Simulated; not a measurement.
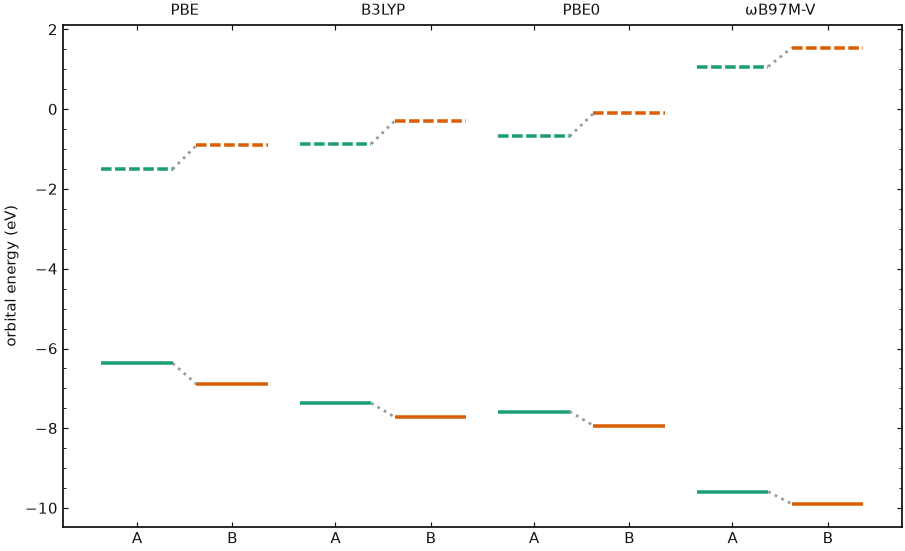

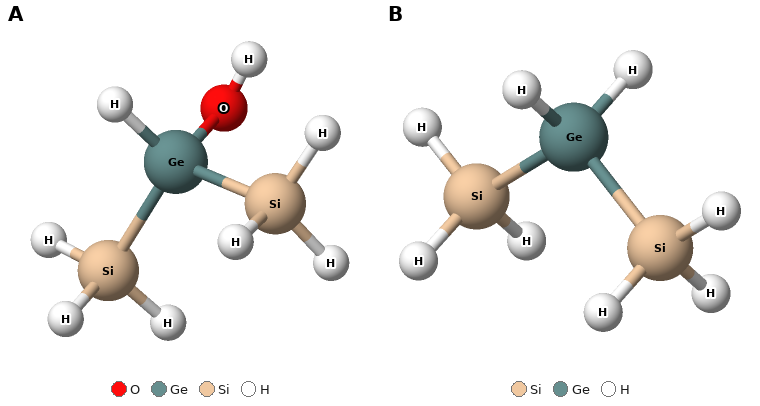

One change: A, GeSi₂H₈O (SMILES [OH][GeH]([SiH3])[SiH3]), becomes B, GeSi₂H₈ (SMILES [SiH3][GeH2][SiH3]). OH on Ge is replaced by H. HOMO (solid) and LUMO (dashed) computed in def2-TZVPP at PBE0-D4/def2-TZVP geometries, both minima by their frequencies, gas phase. Empty levels above zero depend strongly on the basis.

### What does the change do to HOMO and LUMO?

PBE: the HOMO falls by 0.53 eV, the LUMO rises by 0.60 eV, and the separation goes from 4.86 to 5.99 eV. B3LYP: the HOMO falls by 0.36 eV, the LUMO rises by 0.59 eV, and the separation goes from 6.49 to 7.44 eV. PBE0: the HOMO falls by 0.36 eV, the LUMO rises by 0.58 eV, and the separation goes from 6.90 to 7.83 eV. ωB97M-V: the HOMO falls by 0.31 eV, the LUMO rises by 0.48 eV, and the separation goes from 10.66 to 11.44 eV.

### Do the functionals agree on the effect?

They agree on the direction for both levels; the HOMO shift lies between −0.53 and −0.31 eV and the LUMO shift between 0.48 and 0.60 eV, while the separations themselves differ by up to 5.8 eV between functionals.
